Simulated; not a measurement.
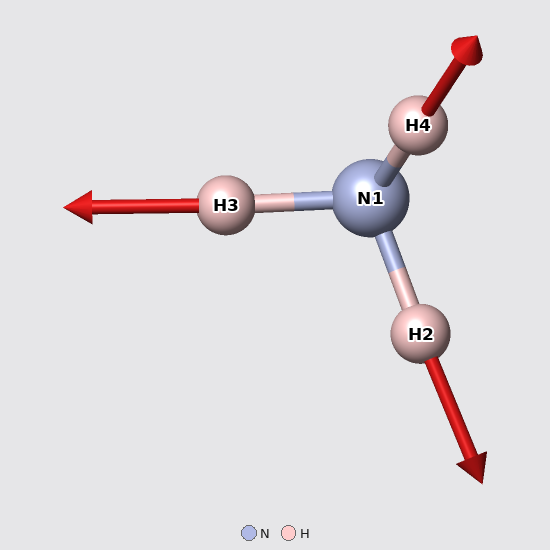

The arrows show one normal mode. Harmonic vibrations computed with RKS PBE0-D4/def2-TZVP at a stationary point of the same level.

Q: What kind of motion is it?

A: Mostly in-phase stretching of 3 N–H bonds.

Q: At what wavenumber does it lie?

A: 3502 cm⁻¹; it is mode 4 of 6 counted from the lowest.

The PBE0-D4/def2-TZVP vibrational analysis behind this (4 atoms in its input) took 0.85 s (wall time) on 4 threads of Intel Xeon 6975P-C. The host was shared with other jobs. The program was a development build.
